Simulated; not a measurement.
## Molecular dynamics, with input and output: AlNH5SCl (part 1 of 3)

AlNH5SCl, computed with RHF/def2-SVP.

It belongs to a series of runs on one base structure; here: dynamics from the highest image of the converged band. Figures and captions count atoms from 1; the log counts them from 0 in places.

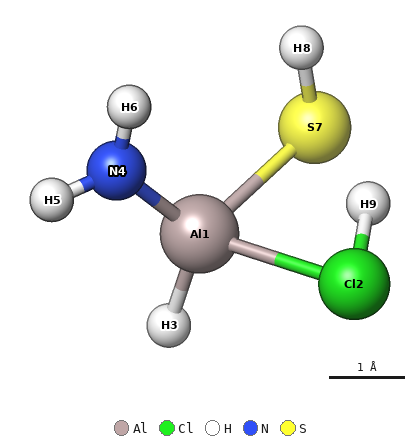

**Figure 1.** The structure as given in the input (ball-and-stick view, seen at a tilt; atoms are numbered from 1 in the order of the input). Sticks mark near contacts. Bond lengths as drawn: Al–Cl 2.47 Å, Al–H 1.56 Å, Al–N 1.77 Å, Al–S 2.37 Å, Cl–H 1.51 Å, H–N 1.00 Å and H–S 1.34 Å.

### Input file
```yaml
crystal:
  periodic: [false, false, false]
  atoms:
    - { symbol: Al, position_ang: [-0.126077, 0.387081, -0.066538] }
    - { symbol: Cl, position_ang: [-0.304529, 0.032571, 2.367987] }
    - { symbol: H, position_ang: [1.291001, -0.144494, -0.463504] }
    - { symbol: "N", position_ang: [-1.612683, -0.059236, -0.918157] }
    - { symbol: H, position_ang: [-1.674513, -0.853155, -1.527424] }
    - { symbol: H, position_ang: [-2.525683, 0.331183, -0.788236] }
    - { symbol: S, position_ang: [-0.099242, 2.633314, 0.677906] }
    - { symbol: H, position_ang: [-1.406547, 2.878906, 0.538098] }
    - { symbol: H, position_ang: [-0.230828, 1.481628, 1.958566] }
basis:
  gaussian: { orbitals: def2-SVP }
hamiltonian:
  xc: hf
md:
  timestep: 0.5
  n_steps: 200
  ensemble: nve
  temperature: 300.0
  initial_velocities: maxwell_boltzmann
  seed: 11035
```

Command:
```bash
dft run input.yaml --threads 1 --pin off --max-ram 2048MiB --backend cpu --events-out ev --progress --plain --runs-dir out
```

### Log
```
Engine: dft, aarch64-unknown-linux-gnu
Functional definition: HF
  exchange = exact_x
  correlation = 0
950 factors; integrals over basis functions are off by at most 3.5e-4 eV
mean field evaluation 1: about -31453.0759 eV, gradient 3.4e1 eV
mean field evaluation 2: about -31453.1283 eV, gradient 3.4e1 eV
mean field evaluation 4: about -31456.0208 eV, gradient 2.6e0 eV
mean field evaluation 8: about -31456.0542 eV, gradient 1.4e-1 eV
mean field -31456.05432524 eV, -1155.9886747731 hartree, gradient 3.3e-5 eV, S^2 0.000000; 0 other end points of the search recorded, 0 dependent functions left out
the calculation of the forces begins
reference -31456.05432524 eV, -1155.9886747731 hartree; 29, 29 occupied and 64, 64 virtual orbitals, 950 factors
md step     0: t =     0.00 fs  T =   300.0 K  F+E_penalty+E_count = -31456.05432524 eV  E_kin = 0.271446 eV  conserved = -31455.78287924 eV  (36 SCF iters)
these checks for a lower state are left out or cut short: starts, cluster_reference, orbital_swaps, neighbouring_geometries, increment
950 factors; integrals over basis functions are off by at most 3.5e-4 eV
mean field evaluation 16: about -31456.0480 eV, gradient 2.3e-4 eV
mean field -31456.04801329 eV, -1155.9884428131 hartree, gradient 2.3e-5 eV, S^2 0.000000; 0 other end points of the search recorded, 0 dependent functions left out
the calculation of the forces begins
reference -31456.04801329 eV, -1155.9884428131 hartree; 29, 29 occupied and 64, 64 virtual orbitals, 950 factors
md step     1: t =     0.50 fs  T =   293.2 K  F+E_penalty+E_count = -31456.04801329 eV  E_kin = 0.265326 eV  conserved = -31455.78268711 eV  (34 SCF iters)
[... from here on the SCF iterations and repeated set-up lines of each step are left out, up to the last step ...]
md step     2: t =     1.00 fs  T =   275.7 K  F+E_penalty+E_count = -31456.03172361 eV  E_kin = 0.249438 eV  conserved = -31455.78228575 eV  (34 SCF iters)
md step     3: t =     1.50 fs  T =   253.9 K  F+E_penalty+E_count = -31456.01157313 eV  E_kin = 0.229714 eV  conserved = -31455.78185931 eV  (34 SCF iters)
md step     4: t =     2.00 fs  T =   234.9 K  F+E_penalty+E_count = -31455.99416038 eV  E_kin = 0.212580 eV  conserved = -31455.78158013 eV  (27 SCF iters)
md step     5: t =     2.50 fs  T =   223.6 K  F+E_penalty+E_count = -31455.98389038 eV  E_kin = 0.202358 eV  conserved = -31455.78153239 eV  (27 SCF iters)
md step     6: t =     3.00 fs  T =   221.0 K  F+E_penalty+E_count = -31455.98163111 eV  E_kin = 0.199943 eV  conserved = -31455.78168792 eV  (27 SCF iters)
md step     7: t =     3.50 fs  T =   224.5 K  F+E_penalty+E_count = -31455.98509962 eV  E_kin = 0.203159 eV  conserved = -31455.78194055 eV  (26 SCF iters)
md step     8: t =     4.00 fs  T =   230.2 K  F+E_penalty+E_count = -31455.99047899 eV  E_kin = 0.208311 eV  conserved = -31455.78216811 eV  (27 SCF iters)
md step     9: t =     4.50 fs  T =   234.4 K  F+E_penalty+E_count = -31455.99433608 eV  E_kin = 0.212056 eV  conserved = -31455.78227969 eV  (33 SCF iters)
md step    10: t =     5.00 fs  T =   235.2 K  F+E_penalty+E_count = -31455.99506559 eV  E_kin = 0.212824 eV  conserved = -31455.78224179 eV  (33 SCF iters)
md step    11: t =     5.50 fs  T =   233.5 K  F+E_penalty+E_count = -31455.99340838 eV  E_kin = 0.211317 eV  conserved = -31455.78209119 eV  (33 SCF iters)
md step    12: t =     6.00 fs  T =   232.0 K  F+E_penalty+E_count = -31455.99184828 eV  E_kin = 0.209922 eV  conserved = -31455.78192652 eV  (27 SCF iters)
md step    13: t =     6.50 fs  T =   233.4 K  F+E_penalty+E_count = -31455.99306594 eV  E_kin = 0.211207 eV  conserved = -31455.78185910 eV  (27 SCF iters)
md step    14: t =     7.00 fs  T =   239.0 K  F+E_penalty+E_count = -31455.99823280 eV  E_kin = 0.216294 eV  conserved = -31455.78193848 eV  (27 SCF iters)
md step    15: t =     7.50 fs  T =   247.7 K  F+E_penalty+E_count = -31456.00627179 eV  E_kin = 0.224163 eV  conserved = -31455.78210852 eV  (27 SCF iters)
md step    16: t =     8.00 fs  T =   256.9 K  F+E_penalty+E_count = -31456.01469514 eV  E_kin = 0.232448 eV  conserved = -31455.78224742 eV  (27 SCF iters)
md step    17: t =     8.50 fs  T =   264.4 K  F+E_penalty+E_count = -31456.02144834 eV  E_kin = 0.239195 eV  conserved = -31455.78225368 eV  (27 SCF iters)
md step    18: t =     9.00 fs  T =   270.1 K  F+E_penalty+E_count = -31456.02646271 eV  E_kin = 0.244350 eV  conserved = -31455.78211277 eV  (26 SCF iters)
md step    19: t =     9.50 fs  T =   276.3 K  F+E_penalty+E_count = -31456.03189865 eV  E_kin = 0.249995 eV  conserved = -31455.78190356 eV  (26 SCF iters)
md step    20: t =    10.00 fs  T =   286.5 K  F+E_penalty+E_count = -31456.04095299 eV  E_kin = 0.259200 eV  conserved = -31455.78175299 eV  (26 SCF iters)
md step    21: t =    10.50 fs  T =   303.0 K  F+E_penalty+E_count = -31456.05591117 eV  E_kin = 0.274145 eV  conserved = -31455.78176653 eV  (26 SCF iters)
md step    22: t =    11.00 fs  T =   325.5 K  F+E_penalty+E_count = -31456.07652415 eV  E_kin = 0.294557 eV  conserved = -31455.78196700 eV  (26 SCF iters)
md step    23: t =    11.50 fs  T =   350.8 K  F+E_penalty+E_count = -31456.09965207 eV  E_kin = 0.317373 eV  conserved = -31455.78227912 eV  (26 SCF iters)
md step    24: t =    12.00 fs  T =   373.4 K  F+E_penalty+E_count = -31456.12041721 eV  E_kin = 0.337846 eV  conserved = -31455.78257086 eV  (35 SCF iters)
md step    25: t =    12.50 fs  T =   388.5 K  F+E_penalty+E_count = -31456.13425642 eV  E_kin = 0.351538 eV  conserved = -31455.78271816 eV  (33 SCF iters)
md step    26: t =    13.00 fs  T =   393.7 K  F+E_penalty+E_count = -31456.13889132 eV  E_kin = 0.356242 eV  conserved = -31455.78264921 eV  (33 SCF iters)
md step    27: t =    13.50 fs  T =   390.3 K  F+E_penalty+E_count = -31456.13548053 eV  E_kin = 0.353116 eV  conserved = -31455.78236434 eV  (26 SCF iters)
md step    28: t =    14.00 fs  T =   383.1 K  F+E_penalty+E_count = -31456.12859984 eV  E_kin = 0.346656 eV  conserved = -31455.78194359 eV  (27 SCF iters)
md step    29: t =    14.50 fs  T =   379.5 K  F+E_penalty+E_count = -31456.12491903 eV  E_kin = 0.343376 eV  conserved = -31455.78154257 eV  (27 SCF iters)
md step    30: t =    15.00 fs  T =   386.1 K  F+E_penalty+E_count = -31456.13072203 eV  E_kin = 0.349379 eV  conserved = -31455.78134324 eV  (27 SCF iters)
md step    31: t =    15.50 fs  T =   406.3 K  F+E_penalty+E_count = -31456.14909952 eV  E_kin = 0.367643 eV  conserved = -31455.78145605 eV  (27 SCF iters)
md step    32: t =    16.00 fs  T =   438.2 K  F+E_penalty+E_count = -31456.17830071 eV  E_kin = 0.396463 eV  conserved = -31455.78183801 eV  (27 SCF iters)
md step    33: t =    16.50 fs  T =   475.4 K  F+E_penalty+E_count = -31456.21242947 eV  E_kin = 0.430122 eV  conserved = -31455.78230739 eV  (26 SCF iters)
md step    34: t =    17.00 fs  T =   510.1 K  F+E_penalty+E_count = -31456.24423610 eV  E_kin = 0.461582 eV  conserved = -31455.78265371 eV  (33 SCF iters)
md step    35: t =    17.50 fs  T =   536.7 K  F+E_penalty+E_count = -31456.26836076 eV  E_kin = 0.485605 eV  conserved = -31455.78275594 eV  (32 SCF iters)
md step    36: t =    18.00 fs  T =   553.3 K  F+E_penalty+E_count = -31456.28322582 eV  E_kin = 0.500594 eV  conserved = -31455.78263227 eV  (32 SCF iters)
md step    37: t =    18.50 fs  T =   561.9 K  F+E_penalty+E_count = -31456.29078872 eV  E_kin = 0.508384 eV  conserved = -31455.78240472 eV  (32 SCF iters)
md step    38: t =    19.00 fs  T =   566.4 K  F+E_penalty+E_count = -31456.29468346 eV  E_kin = 0.512475 eV  conserved = -31455.78220839 eV  (31 SCF iters)
md step    39: t =    19.50 fs  T =   570.3 K  F+E_penalty+E_count = -31456.29811521 eV  E_kin = 0.516005 eV  conserved = -31455.78211053 eV  (32 SCF iters)
md step    40: t =    20.00 fs  T =   575.4 K  F+E_penalty+E_count = -31456.30274873 eV  E_kin = 0.520654 eV  conserved = -31455.78209456 eV  (32 SCF iters)
md step    41: t =    20.50 fs  T =   582.2 K  F+E_penalty+E_count = -31456.30886543 eV  E_kin = 0.526754 eV  conserved = -31455.78211159 eV  (31 SCF iters)
md step    42: t =    21.00 fs  T =   590.1 K  F+E_penalty+E_count = -31456.31608146 eV  E_kin = 0.533945 eV  conserved = -31455.78213617 eV  (32 SCF iters)
md step    43: t =    21.50 fs  T =   598.6 K  F+E_penalty+E_count = -31456.32381019 eV  E_kin = 0.541638 eV  conserved = -31455.78217236 eV  (33 SCF iters)
md step    44: t =    22.00 fs  T =   606.9 K  F+E_penalty+E_count = -31456.33132223 eV  E_kin = 0.549101 eV  conserved = -31455.78222133 eV  (33 SCF iters)
md step    45: t =    22.50 fs  T =   614.0 K  F+E_penalty+E_count = -31456.33780240 eV  E_kin = 0.555539 eV  conserved = -31455.78226320 eV  (33 SCF iters)
md step    46: t =    23.00 fs  T =   619.3 K  F+E_penalty+E_count = -31456.34265607 eV  E_kin = 0.560346 eV  conserved = -31455.78230985 eV  (33 SCF iters)
md step    47: t =    23.50 fs  T =   622.5 K  F+E_penalty+E_count = -31456.34556707 eV  E_kin = 0.563243 eV  conserved = -31455.78232413 eV  (35 SCF iters)
md step    48: t =    24.00 fs  T =   623.3 K  F+E_penalty+E_count = -31456.34633792 eV  E_kin = 0.563963 eV  conserved = -31455.78237483 eV  (33 SCF iters)
md step    49: t =    24.50 fs  T =   620.8 K  F+E_penalty+E_count = -31456.34419930 eV  E_kin = 0.561733 eV  conserved = -31455.78246609 eV  (33 SCF iters)
md step    50: t =    25.00 fs  T =   613.7 K  F+E_penalty+E_count = -31456.33782964 eV  E_kin = 0.555298 eV  conserved = -31455.78253193 eV  (33 SCF iters)
md step    51: t =    25.50 fs  T =   601.1 K  F+E_penalty+E_count = -31456.32636929 eV  E_kin = 0.543895 eV  conserved = -31455.78247464 eV  (33 SCF iters)
md step    52: t =    26.00 fs  T =   584.2 K  F+E_penalty+E_count = -31456.31087761 eV  E_kin = 0.528630 eV  conserved = -31455.78224786 eV  (33 SCF iters)
md step    53: t =    26.50 fs  T =   567.1 K  F+E_penalty+E_count = -31456.29501951 eV  E_kin = 0.513117 eV  conserved = -31455.78190250 eV  (27 SCF iters)
md step    54: t =    27.00 fs  T =   555.5 K  F+E_penalty+E_count = -31456.28419052 eV  E_kin = 0.502601 eV  conserved = -31455.78158930 eV  (27 SCF iters)
md step    55: t =    27.50 fs  T =   554.5 K  F+E_penalty+E_count = -31456.28322128 eV  E_kin = 0.501747 eV  conserved = -31455.78147414 eV  (25 SCF iters)
md step    56: t =    28.00 fs  T =   566.1 K  F+E_penalty+E_count = -31456.29384376 eV  E_kin = 0.512198 eV  conserved = -31455.78164606 eV  (27 SCF iters)
md step    57: t =    28.50 fs  T =   587.2 K  F+E_penalty+E_count = -31456.31333465 eV  E_kin = 0.531270 eV  conserved = -31455.78206512 eV  (27 SCF iters)
md step    58: t =    29.00 fs  T =   610.7 K  F+E_penalty+E_count = -31456.33513534 eV  E_kin = 0.552553 eV  conserved = -31455.78258266 eV  (33 SCF iters)
md step    59: t =    29.50 fs  T =   627.9 K  F+E_penalty+E_count = -31456.35116242 eV  E_kin = 0.568154 eV  conserved = -31455.78300859 eV  (33 SCF iters)
md step    60: t =    30.00 fs  T =   631.7 K  F+E_penalty+E_count = -31456.35479637 eV  E_kin = 0.571619 eV  conserved = -31455.78317700 eV  (33 SCF iters)
md step    61: t =    30.50 fs  T =   619.5 K  F+E_penalty+E_count = -31456.34349163 eV  E_kin = 0.560495 eV  conserved = -31455.78299677 eV  (33 SCF iters)
md step    62: t =    31.00 fs  T =   594.2 K  F+E_penalty+E_count = -31456.32017073 eV  E_kin = 0.537676 eV  conserved = -31455.78249425 eV  (33 SCF iters)
md step    63: t =    31.50 fs  T =   564.6 K  F+E_penalty+E_count = -31456.29272307 eV  E_kin = 0.510882 eV  conserved = -31455.78184105 eV  (27 SCF iters)
md step    64: t =    32.00 fs  T =   541.5 K  F+E_penalty+E_count = -31456.27129562 eV  E_kin = 0.489945 eV  conserved = -31455.78135053 eV  (26 SCF iters)
md step    65: t =    32.50 fs  T =   533.4 K  F+E_penalty+E_count = -31456.26382970 eV  E_kin = 0.482610 eV  conserved = -31455.78121998 eV  (26 SCF iters)
md step    66: t =    33.00 fs  T =   542.4 K  F+E_penalty+E_count = -31456.27231888 eV  E_kin = 0.490760 eV  conserved = -31455.78155885 eV  (26 SCF iters)
md step    67: t =    33.50 fs  T =   563.0 K  F+E_penalty+E_count = -31456.29156770 eV  E_kin = 0.509377 eV  conserved = -31455.78219065 eV  (26 SCF iters)
md step    68: t =    34.00 fs  T =   584.8 K  F+E_penalty+E_count = -31456.31191468 eV  E_kin = 0.529131 eV  conserved = -31455.78278374 eV  (32 SCF iters)
md step    69: t =    34.50 fs  T =   598.1 K  F+E_penalty+E_count = -31456.32425067 eV  E_kin = 0.541202 eV  conserved = -31455.78304917 eV  (33 SCF iters)
md step    70: t =    35.00 fs  T =   598.5 K  F+E_penalty+E_count = -31456.32442203 eV  E_kin = 0.541525 eV  conserved = -31455.78289655 eV  (33 SCF iters)
md step    71: t =    35.50 fs  T =   588.2 K  F+E_penalty+E_count = -31456.31465145 eV  E_kin = 0.532192 eV  conserved = -31455.78245936 eV  (35 SCF iters)
md step    72: t =    36.00 fs  T =   574.2 K  F+E_penalty+E_count = -31456.30155574 eV  E_kin = 0.519563 eV  conserved = -31455.78199279 eV  (27 SCF iters)
md step    73: t =    36.50 fs  T =   564.3 K  F+E_penalty+E_count = -31456.29229301 eV  E_kin = 0.510579 eV  conserved = -31455.78171394 eV  (26 SCF iters)
md step    74: t =    37.00 fs  T =   563.1 K  F+E_penalty+E_count = -31456.29122829 eV  E_kin = 0.509534 eV  conserved = -31455.78169384 eV  (26 SCF iters)
md step    75: t =    37.50 fs  T =   571.3 K  F+E_penalty+E_count = -31456.29876540 eV  E_kin = 0.516902 eV  conserved = -31455.78186316 eV  (26 SCF iters)
md step    76: t =    38.00 fs  T =   586.0 K  F+E_penalty+E_count = -31456.31232096 eV  E_kin = 0.530223 eV  conserved = -31455.78209820 eV  (26 SCF iters)
md step    77: t =    38.50 fs  T =   603.3 K  F+E_penalty+E_count = -31456.32820957 eV  E_kin = 0.545910 eV  conserved = -31455.78229939 eV  (26 SCF iters)
md step    78: t =    39.00 fs  T =   619.8 K  F+E_penalty+E_count = -31456.34323730 eV  E_kin = 0.560819 eV  conserved = -31455.78241866 eV  (26 SCF iters)
md step    79: t =    39.50 fs  T =   633.3 K  F+E_penalty+E_count = -31456.35550689 eV  E_kin = 0.573051 eV  conserved = -31455.78245543 eV  (27 SCF iters)
md step    80: t =    40.00 fs  T =   643.2 K  F+E_penalty+E_count = -31456.36445090 eV  E_kin = 0.582005 eV  conserved = -31455.78244603 eV  (27 SCF iters)
md step    81: t =    40.50 fs  T =   649.7 K  F+E_penalty+E_count = -31456.37026611 eV  E_kin = 0.587822 eV  conserved = -31455.78244376 eV  (27 SCF iters)
md step    82: t =    41.00 fs  T =   652.7 K  F+E_penalty+E_count = -31456.37307976 eV  E_kin = 0.590597 eV  conserved = -31455.78248311 eV  (27 SCF iters)
md step    83: t =    41.50 fs  T =   651.9 K  F+E_penalty+E_count = -31456.37242396 eV  E_kin = 0.589881 eV  conserved = -31455.78254306 eV  (27 SCF iters)
md step    84: t =    42.00 fs  T =   646.5 K  F+E_penalty+E_count = -31456.36754629 eV  E_kin = 0.584994 eV  conserved = -31455.78255278 eV  (27 SCF iters)
md step    85: t =    42.50 fs  T =   636.6 K  F+E_penalty+E_count = -31456.35845161 eV  E_kin = 0.576003 eV  conserved = -31455.78244819 eV  (26 SCF iters)
md step    86: t =    43.00 fs  T =   624.0 K  F+E_penalty+E_count = -31456.34683205 eV  E_kin = 0.564632 eV  conserved = -31455.78219988 eV  (26 SCF iters)
md step    87: t =    43.50 fs  T =   612.6 K  F+E_penalty+E_count = -31456.33621297 eV  E_kin = 0.554280 eV  conserved = -31455.78193337 eV  (26 SCF iters)
md step    88: t =    44.00 fs  T =   606.7 K  F+E_penalty+E_count = -31456.33070196 eV  E_kin = 0.548974 eV  conserved = -31455.78172836 eV  (26 SCF iters)
md step    89: t =    44.50 fs  T =   609.7 K  F+E_penalty+E_count = -31456.33337227 eV  E_kin = 0.551671 eV  conserved = -31455.78170088 eV  (26 SCF iters)
md step    90: t =    45.00 fs  T =   621.9 K  F+E_penalty+E_count = -31456.34457328 eV  E_kin = 0.562687 eV  conserved = -31455.78188626 eV  (27 SCF iters)
```

Time and hardware: the run behind this (9 atoms in its input) took 5.3 min (wall time) on one thread of Arm Neoverse V1, with a peak memory of 0.17 GiB. The host was shared, and the program was a development build.
